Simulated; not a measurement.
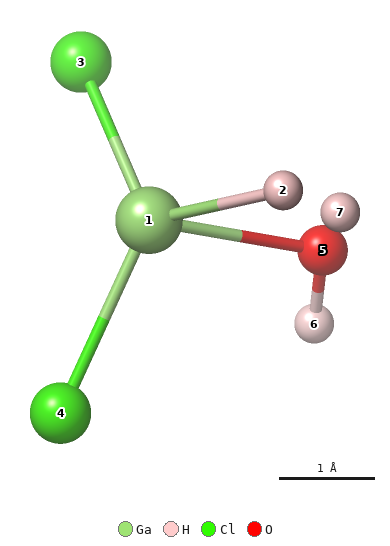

Fig. 1: The structure as given in the input (ball-and-stick view, seen at a tilt; atoms are numbered from 1 in the order of the input). Sticks mark near contacts. Bond lengths as drawn: Cl–Ga 2.24 Å, Ga–H 1.92 Å, Ga–O 2.09 Å and H–O 1.01 Å.

## GaH₃Cl₂O: geometry relaxation

- system: GaH₃Cl₂O
- method: RKS PBE/def2-SVP

The input holds or restrains some coordinates. It belongs to a series of runs on one base structure; here: pulled along the bonds that form and break, towards end A. Figures and captions count atoms from 1; the log counts them from 0 in places.

**The input**
```yaml
crystal:
  periodic: [false, false, false]
  atoms:
    - { symbol: Ga, position_ang: [0.0, 0.0, 0.0] }
    - { symbol: H, position_ang: [0.0, 0.0, 1.92] }
    - { symbol: Cl, position_ang: [1.9398, 0.0, -1.12] }
    - { symbol: Cl, position_ang: [-1.9398, 0.0, -1.12] }
    - { symbol: O, position_ang: [0.0874, -1.9815, 0.659] }
    - { symbol: H, position_ang: [-0.4591, -2.5661, 0.0429] }
    - { symbol: H, position_ang: [0.0441, -1.0002, 1.8157] }
basis:
  gaussian: { orbitals: def2-SVP }
hamiltonian:
  xc: pbe
relax:
  f_tol: 0.15
  max_steps: 25
  restrain:
    - { distance: [0, 4], at: 2.99, k: 30.0 }
    - { distance: [6, 1], at: 1.86, k: 30.0 }
    - { distance: [0, 1], at: 1.57, k: 30.0 }
    - { distance: [6, 4], at: 1.01, k: 30.0 }
output:
  orbitals: {}
```

Run as:
```bash
dft run input.yaml --threads 2 --pin off --max-ram 3072MiB --backend cpu --events-out ev --progress --plain --runs-dir out
```

**What the program printed**
```
The last accepted step is kept in [file] (removed where the run ends without a failure and the disk answers)
Engine: dft, aarch64-unknown-linux-gnu
Functional definition: PBE
  parameter kappa = 0.804
  parameter beta = 0.06672455060314922
  exchange = pbe_x(kappa = kappa, mu = beta*pi^2/3)
  correlation = pbe_c(beta = beta)
1062 factors; their error is unknown
mean field evaluation 1: about -79475.9289 eV, gradient 6.6e1 eV
mean field evaluation 2: about -79349.6669 eV, gradient 2.0e2 eV
mean field evaluation 4: about -79482.7620 eV, gradient 2.3e1 eV
mean field evaluation 8: about -79483.8324 eV, gradient 1.6e-1 eV
mean field evaluation 16: about -79483.7779 eV, gradient 4.3e-4 eV
mean field -79483.77789174 eV, -2920.9749614819 hartree, gradient 1.4e-5 eV, S^2 0.000000; 0 other end points of the search recorded, 0 dependent functions left out
the calculation of the forces begins
reference -79483.77792870 eV, -2920.9749628398 hartree; 38, 38 occupied and 59, 59 virtual orbitals, 1062 factors
relax step   1: F+E_penalty+E_count = -79483.77789174 eV  Δ(F+E_penalty+E_count) = +0.000e0 eV  max|allowed force component| = 3.000e0 eV/Å  E_restraint = 28.77429351 eV  max|allowed force component, restraints' pulls added| = 3.479e1 eV/Å  Δτ_max = 0.0000 Å  (28 SCF iters, accepted)
  distance Ga 0 - O 4 = 2.0900 Å
  distance H 6 - H 1 = 1.0066 Å
  distance Ga 0 - H 1 = 1.9200 Å
  distance H 6 - O 4 = 1.5175 Å
these checks for a lower state are left out or cut short: starts, cluster_reference, orbital_swaps, neighbouring_geometries, increment
1062 factors; their error is unknown
mean field -79483.45406827 eV, -2920.9630611889 hartree, gradient 1.6e-5 eV, S^2 0.000000; 0 other end points of the search recorded, 0 dependent functions left out
[... from here on the field's lines of each further geometry are left out, up to the last ...]
relax step   2: F+E_penalty+E_count = -79483.45406827 eV  Δ(F+E_penalty+E_count) = +3.238e-1 eV  max|allowed force component| = 2.651e0 eV/Å  E_restraint = 13.82897371 eV  max|allowed force component, restraints' pulls added| = 2.432e1 eV/Å  Δτ_max = 0.1950 Å  (34 SCF iters, accepted)
relax step   3: F+E_penalty+E_count = -79484.03349688 eV  Δ(F+E_penalty+E_count) = -5.794e-1 eV  max|allowed force component| = 3.245e0 eV/Å  E_restraint = 4.64788918 eV  max|allowed force component, restraints' pulls added| = 1.348e1 eV/Å  Δτ_max = 0.1949 Å  (32 SCF iters, accepted)
relax step   4: F+E_penalty+E_count = -79484.81091921 eV  Δ(F+E_penalty+E_count) = -7.774e-1 eV  max|allowed force component| = 1.889e0 eV/Å  E_restraint = 0.42264868 eV  max|allowed force component, restraints' pulls added| = 5.581e0 eV/Å  Δτ_max = 0.1949 Å  (31 SCF iters, accepted)
relax step   5: F+E_penalty+E_count = -79485.20355645 eV  Δ(F+E_penalty+E_count) = -3.926e-1 eV  max|allowed force component| = 9.721e-1 eV/Å  E_restraint = 0.02804406 eV  max|allowed force component, restraints' pulls added| = 1.102e0 eV/Å  Δτ_max = 0.1946 Å  (28 SCF iters, accepted)
relax step   6: F+E_penalty+E_count = -79485.33883327 eV  Δ(F+E_penalty+E_count) = -1.353e-1 eV  max|allowed force component| = 9.210e-1 eV/Å  E_restraint = 0.01594508 eV  max|allowed force component, restraints' pulls added| = 4.162e-1 eV/Å  Δτ_max = 0.2000 Å  (31 SCF iters, accepted)
relax step   7: F+E_penalty+E_count = -79485.39793612 eV  Δ(F+E_penalty+E_count) = -5.910e-2 eV  max|allowed force component| = 8.066e-1 eV/Å  E_restraint = 0.01161961 eV  max|allowed force component, restraints' pulls added| = 2.669e-1 eV/Å  Δτ_max = 0.2000 Å  (29 SCF iters, accepted)
relax step   8: F+E_penalty+E_count = -79485.37354332 eV  Δ(F+E_penalty+E_count) = +2.439e-2 eV  max|allowed force component| = 2.007e0 eV/Å  E_restraint = 0.01123821 eV  max|allowed force component, restraints' pulls added| = 1.891e0 eV/Å  Δτ_max = 0.1950 Å  (30 SCF iters, rejected (line search))
relax step   9: F+E_penalty+E_count = -79485.42045542 eV  Δ(F+E_penalty+E_count) = -2.252e-2 eV  max|allowed force component| = 8.079e-1 eV/Å  E_restraint = 0.01049270 eV  max|allowed force component, restraints' pulls added| = 1.858e-1 eV/Å  Δτ_max = 0.0975 Å  (28 SCF iters, accepted)
relax step  10: F+E_penalty+E_count = -79485.43482942 eV  Δ(F+E_penalty+E_count) = -1.437e-2 eV  max|allowed force component| = 8.218e-1 eV/Å  E_restraint = 0.00955938 eV  max|allowed force component, restraints' pulls added| = 1.398e-1 eV/Å  Δτ_max = 0.1000 Å  (29 SCF iters, accepted)
relax step  11: F+E_penalty+E_count = -79485.42735909 eV  Δ(F+E_penalty+E_count) = +7.470e-3 eV  max|allowed force component| = 1.003e0 eV/Å  E_restraint = 0.00563339 eV  max|allowed force component, restraints' pulls added| = 6.504e-1 eV/Å  Δτ_max = 0.1458 Å  (27 SCF iters, rejected (line search))
relax step  12: F+E_penalty+E_count = -79485.43753635 eV  Δ(F+E_penalty+E_count) = -2.707e-3 eV  max|allowed force component| = 7.958e-1 eV/Å  E_restraint = 0.00858574 eV  max|allowed force component, restraints' pulls added| = 3.361e-1 eV/Å  Δτ_max = 0.0721 Å  (27 SCF iters, accepted)
the calculation of the forces begins
reference -79485.44093025 eV, -2921.0360770197 hartree; 38, 38 occupied and 59, 59 virtual orbitals, 1062 factors
relax step  13: F+E_penalty+E_count = -79485.44089353 eV  Δ(F+E_penalty+E_count) = -3.357e-3 eV  max|allowed force component| = 8.191e-1 eV/Å  E_restraint = 0.00916334 eV  max|allowed force component, restraints' pulls added| = 1.761e-2 eV/Å  Δτ_max = 0.0519 Å  (26 SCF iters, accepted)
```

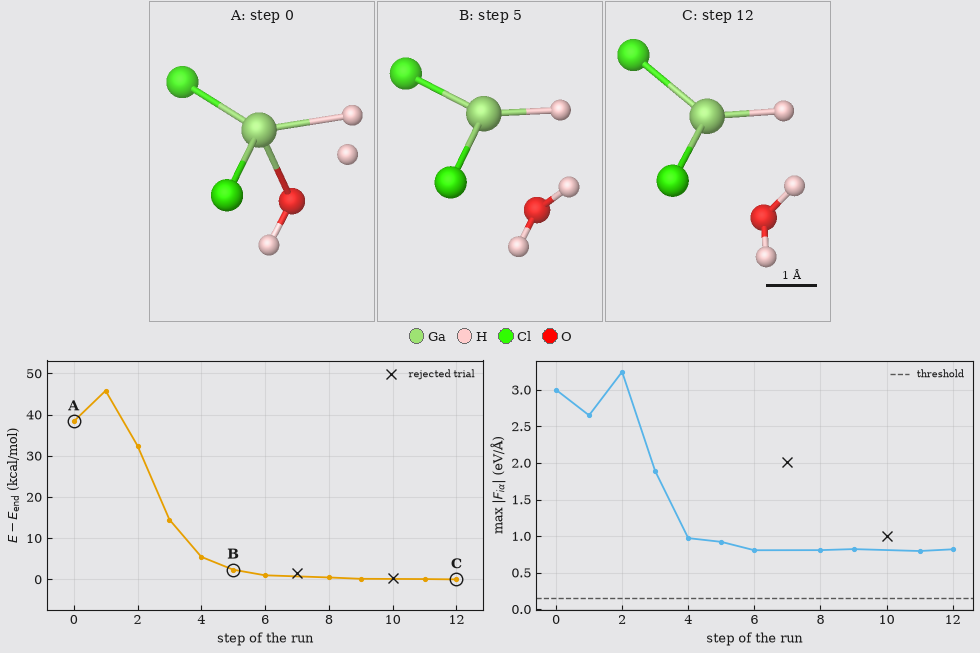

Fig. 2: Frames of the restrained relaxation (ball-and-stick view, seen at a tilt) above the curves, on which the letters mark them (the first geometry is step 0 here and step 1 in the log).

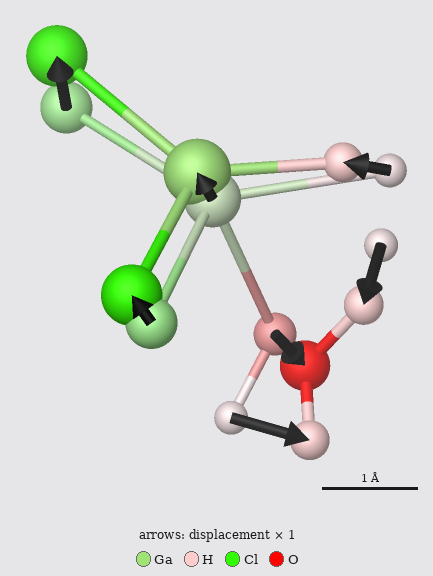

Fig. 3: Start (faint) and end (solid) with the displacements as black arrows, at true length (ball-and-stick view, seen at a tilt). The two geometries are laid on each other by the best rigid fit. H6 moves most after the best rigid fit: 0.86 Å. Largest moves by element: H 0.86 Å, Cl 0.71 Å, O 0.59 Å, Ga 0.34 Å. Among the contacts that change: Ga1–O5 2.090 → 2.974 Å, O5–H7 1.517 → 0.994 Å, Ga1–H2 1.920 → 1.570 Å, Ga1–Cl3 2.240 → 2.150 Å. New bonds form: O5–H7 (1.52 → 0.99 Å). Bonds break: Ga1–O5 (2.09 → 2.97 Å). Among the angles that change: Cl3–Ga1–Cl4 120.0° → 116.9°, H2–Ga1–Cl3 120.0° → 122.9°. After 12 geometry steps the energy has fallen by 38.3 kcal/mol. The largest force component goes from 3 to 0.82 eV/Å. The line search rejected the trial steps at points 7, 10 (counted from 0) and went back. (Atoms are counted from 1 in the order of the input.)

```
  distance Ga 0 - O 4 = 2.9742 Å
  distance H 6 - H 1 = 1.8695 Å
  distance Ga 0 - H 1 = 1.5702 Å
  distance H 6 - O 4 = 0.9935 Å
1062 factors; their error is unknown
mean field -79485.44089353 eV, -2921.0360756705 hartree, gradient 2.0e-5 eV, S^2 0.000000; 1 other end points of the search recorded, 0 dependent functions left out
the calculation of the forces begins
reference -79485.44093025 eV, -2921.0360770197 hartree; 38, 38 occupied and 59, 59 virtual orbitals, 1062 factors
Total energy: -79485.44093025 eV, -2921.0360770197 hartree
Atom 0 at     0.104116     0.292168    -0.123160 Å, force     0.007648    -0.423044     0.160508 eV/Å
Atom 1 at     0.070476     0.144752     1.439710 Å, force     0.008940     0.272696    -0.013178 eV/Å
Atom 2 at     1.902984     0.735263    -1.214777 Å, force     0.002227    -0.001063     0.000356 eV/Å
Atom 3 at    -1.734224     0.231583    -1.253455 Å, force    -0.003909    -0.008912     0.001182 eV/Å
Atom 4 at     0.121792    -2.476806     0.962369 Å, force    -0.066487     0.819135     0.146324 eV/Å
Atom 5 at    -0.799388    -2.757362     0.794342 Å, force     0.003991     0.009667     0.001453 eV/Å
Atom 6 at     0.006645    -1.717398     1.592570 Å, force     0.047589    -0.668478    -0.296646 eV/Å
Dipole moment:    -0.297756    -0.070870     0.470550 e Å
```

**Trajectory as extended XYZ (Å, eV, eV/Å), 13 frames, from step=1 to step=13**
```
7
Properties=species:S:1:pos:R:3:forces:R:3 step=1 energy=-79483.77789
Ga    0.0000    0.0000    0.0000    0.3359  -3.0002  -0.4778
H     0.0000    0.0000    1.9200    0.1978  -0.7374  -0.2412
Cl    1.9398    0.0000   -1.1200   -0.7833   0.6417   0.5219
Cl   -1.9398    0.0000   -1.1200    0.7573   0.4912   0.6279
O     0.0874   -1.9815    0.6590   -0.3043   1.4667  -0.8089
H    -0.4591   -2.5661    0.0429    0.4214   0.6436   1.2884
H     0.0441   -1.0002    1.8157   -0.6247   0.4944  -0.9103
7
Properties=species:S:1:pos:R:3:forces:R:3 step=2 energy=-79483.45407
Ga   -0.0025    0.1228    0.0195    0.4385  -2.3380   0.3659
H    -0.0041    0.1289    1.8568    0.0865  -0.2039  -1.0239
Cl    1.9320    0.0076   -1.1146   -0.9110   0.5362   0.5202
Cl   -1.9328    0.0062   -1.1140    0.8363   0.3654   0.6003
O     0.0893   -2.0723    0.7577    0.7537   2.3459   0.3082
H    -0.4556   -2.5626    0.0557   -0.0975   0.9135   1.8801
H     0.0461   -1.1784    1.7366   -1.1066  -1.6191  -2.6509
7
Properties=species:S:1:pos:R:3:forces:R:3 step=3 energy=-79484.03350
Ga   -0.0030    0.2566    0.0397    0.4096  -1.6951   0.4116
H    -0.0067    0.2354    1.7825   -0.0153   0.4730  -1.3262
Cl    1.9202    0.0130   -1.1086   -1.0041   0.5175   0.5250
Cl   -1.9219    0.0091   -1.1071    0.8941   0.3276   0.5576
O     0.1096   -2.1582    0.8512    0.6775   1.6294   0.6502
H    -0.4600   -2.5485    0.0842    0.1964   1.6152   2.4273
H     0.0341   -1.3553    1.6557   -1.1581  -2.8675  -3.2455
7
Properties=species:S:1:pos:R:3:forces:R:3 step=4 energy=-79484.81092
Ga   -0.0031    0.3956    0.0538    0.3533  -1.5320  -0.4274
H    -0.0046    0.3134    1.6692   -0.0501   0.5770  -0.5647
Cl    1.8892    0.0319   -1.0937   -0.9380   0.5587   0.4765
Cl   -1.8938    0.0193   -1.0932    0.8324   0.3701   0.5008
O     0.1342   -2.2877    0.9473    0.4789  -0.5893  -0.9310
H    -0.4559   -2.4957    0.1507    0.3428   1.2294   1.8894
H     0.0063   -1.5247    1.5634   -1.0192  -0.6140  -0.9435
7
Properties=species:S:1:pos:R:3:forces:R:3 step=5 energy=-79485.20356
Ga    0.0398    0.3878   -0.0045    0.2101  -0.9721  -0.2448
H     0.0021    0.2813    1.5544    0.0110   0.4673   0.0838
Cl    1.8767    0.2171   -1.1524   -0.3089   0.2893   0.1308
Cl   -1.8306    0.1076   -1.0901    0.2404   0.1663   0.0869
O     0.1398   -2.3954    1.0302    0.5372   0.0267  -0.2379
H    -0.4817   -2.5400    0.2802   -0.1147   0.5672   0.7532
H    -0.0737   -1.6061    1.5798   -0.5750  -0.5448  -0.5720
7
Properties=species:S:1:pos:R:3:forces:R:3 step=6 energy=-79485.33883
Ga    0.0472    0.3878   -0.0363    0.2007  -0.9210   0.0522
H    -0.0104    0.1997    1.5236    0.0111   0.5230  -0.0422
Cl    1.8587    0.3179   -1.2082   -0.0930   0.2382   0.0825
Cl   -1.7910    0.2364   -1.1698    0.0089   0.1083   0.0304
O     0.2246   -2.3836    1.0214   -0.2104   0.5565  -0.1319
H    -0.5346   -2.6330    0.4492    0.0880   0.1345   0.3480
H    -0.1222   -1.6729    1.6176   -0.0053  -0.6394  -0.3389
7
Properties=species:S:1:pos:R:3:forces:R:3 step=7 energy=-79485.39794
Ga    0.0549    0.2750   -0.1002    0.0863  -0.2885   0.1757
H    -0.0127    0.1738    1.4651    0.0086   0.2679  -0.0483
Cl    1.8596    0.4897   -1.2467    0.0288   0.0119   0.0252
Cl   -1.7799    0.4218   -1.2321   -0.0138  -0.0815   0.0173
O     0.2319   -2.4474    1.0878   -0.3487   0.8066  -0.0852
H    -0.5537   -2.7671    0.5963    0.0519  -0.0004   0.1794
H    -0.1277   -1.6936    1.6273    0.1870  -0.7160  -0.2641
7
Properties=species:S:1:pos:R:3:forces:R:3 step=8 energy=-79485.37354 accepted=F
Ga    0.0707    0.3268   -0.1051   -0.0370  -0.5337   0.1590
H    -0.0183    0.1703    1.4595    0.0481   0.3297  -0.0744
Cl    1.8912    0.5398   -1.2284   -0.0008   0.0605   0.0347
Cl   -1.7718    0.3943   -1.2396    0.0501  -0.0062   0.0269
O     0.2343   -2.4231    0.9895   -2.0070   0.2173  -0.1553
H    -0.6497   -2.8694    0.7319    1.6127   0.7958   0.4516
H    -0.0841   -1.6864    1.5899    0.3339  -0.8634  -0.4425
7
Properties=species:S:1:pos:R:3:forces:R:3 step=9 energy=-79485.42045
Ga    0.0726    0.2887   -0.1054    0.0744  -0.3753   0.1729
H     0.0171    0.1698    1.4593    0.0087   0.2841  -0.0349
Cl    1.8788    0.5623   -1.2382    0.0110   0.0191   0.0198
Cl   -1.7694    0.3534   -1.2319   -0.0099  -0.0525   0.0087
O     0.2033   -2.4513    1.0452   -0.3455   0.8079  -0.0231
H    -0.6341   -2.7757    0.6509    0.1022   0.0311   0.1423
H    -0.0959   -1.6951    1.6177    0.1591  -0.7144  -0.2857
7
Properties=species:S:1:pos:R:3:forces:R:3 step=10 energy=-79485.43483
Ga    0.0926    0.2957   -0.1118    0.0302  -0.4269   0.1668
H     0.0472    0.1624    1.4521    0.0141   0.2874  -0.0228
Cl    1.8941    0.6447   -1.2313    0.0071   0.0160   0.0105
Cl   -1.7534    0.2845   -1.2336    0.0000  -0.0260   0.0046
O     0.1659   -2.4599    1.0051   -0.2567   0.8218   0.0670
H    -0.7141   -2.7748    0.7109    0.0886   0.0360   0.0763
H    -0.0597   -1.7004    1.6062    0.1167  -0.7084  -0.3024
7
Properties=species:S:1:pos:R:3:forces:R:3 step=11 energy=-79485.42736 accepted=F
Ga    0.1067    0.2981   -0.1202   -0.0146  -0.4495   0.1101
H     0.0663    0.1542    1.4428    0.0191   0.2636  -0.0046
Cl    1.9106    0.7393   -1.2083   -0.0323  -0.0020   0.0173
Cl   -1.7335    0.2115   -1.2508    0.0329   0.0086   0.0141
O     0.1184   -2.4806    0.9444   -0.6674   0.9525   0.3268
H    -0.8239   -2.7585    0.8054    0.6280   0.2298   0.1043
H     0.0279   -1.7118    1.5842    0.0342  -1.0030  -0.5681
7
Properties=species:S:1:pos:R:3:forces:R:3 step=12 energy=-79485.43754
Ga    0.0980    0.3000   -0.1194    0.0104  -0.4526   0.1618
H     0.0553    0.1543    1.4437    0.0151   0.2881  -0.0159
Cl    1.9046    0.6884   -1.2195   -0.0093   0.0120   0.0061
Cl   -1.7467    0.2592   -1.2428    0.0118  -0.0074   0.0010
O     0.1469   -2.4645    0.9734   -0.4160   0.7958   0.1286
H    -0.7622   -2.7780    0.7645    0.2829   0.1042   0.0731
H    -0.0235   -1.7073    1.5977    0.1050  -0.7402  -0.3547
7
Properties=species:S:1:pos:R:3:forces:R:3 step=13 energy=-79485.44089
Ga    0.1041    0.2922   -0.1232    0.0076  -0.4230   0.1605
H     0.0705    0.1448    1.4397    0.0089   0.2727  -0.0132
Cl    1.9030    0.7353   -1.2148    0.0022  -0.0011   0.0004
Cl   -1.7342    0.2316   -1.2535   -0.0039  -0.0089   0.0012
O     0.1218   -2.4768    0.9624   -0.0665   0.8191   0.1463
H    -0.7994   -2.7574    0.7943    0.0040   0.0097   0.0015
H     0.0066   -1.7174    1.5926    0.0476  -0.6685  -0.2966
```

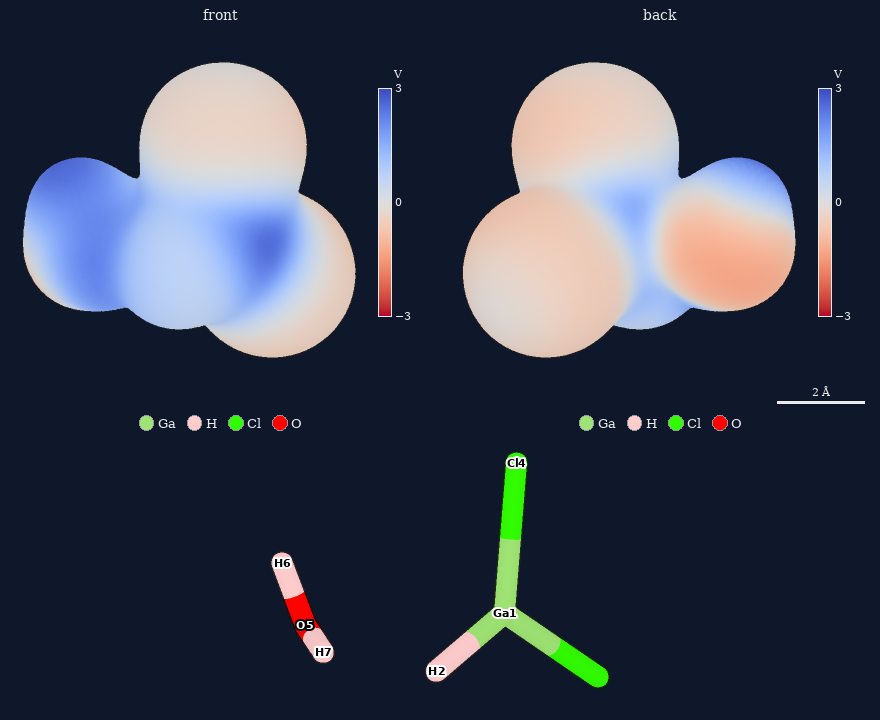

Fig. 4: The electrostatic potential painted on the density surface at 0.002 e/bohr³, seen at a tilt and from behind; red is negative and blue positive. The bare structure is drawn below in the same view. A positive charge is drawn to the negative regions and a negative charge to the positive ones.

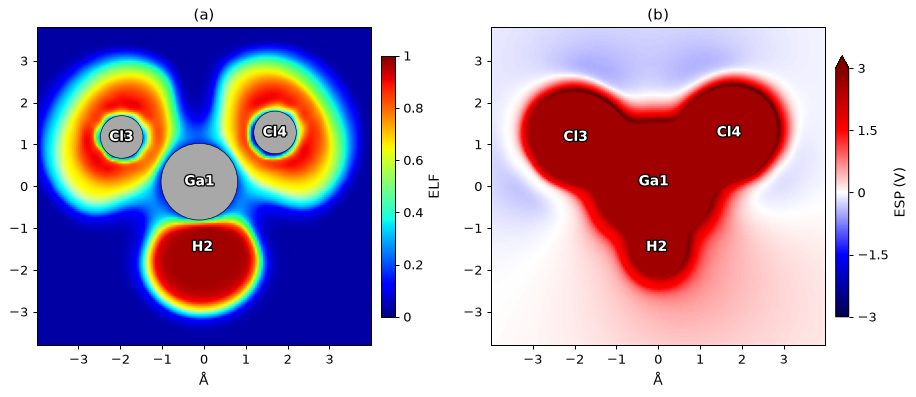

Fig. 5: (a) ELF; (b) electrostatic potential on the plane of atoms H2, Ga1 and Cl4. Grey discs, where drawn, cover atomic cores. Ga–Cl (2.15 Å): the ELF peaks at about 0.80 in the valence shell of Cl, 0.8 Å from its nucleus, and is about 0.55 at the midpoint. Ga–H (1.57 Å): the ELF climbs to about 1 towards the hydrogen, as it does in any bond to H.

**Summary**

| quantity | value |
| --- | --- |
| outcome | converged under the restraints of the input |
| total energy | −79485.4409 eV |
| mean-field energy | −79485.4409 eV |
| largest force (length of the vector) at the end, held atoms and coordinates included | 0.835 eV/Å |
| hardware | 2 threads of Arm Neoverse N1, 24 GiB of memory available, shared host |
| wall time | 36 s (CPU time 70 s) |
| peak memory | 0.14 GiB |
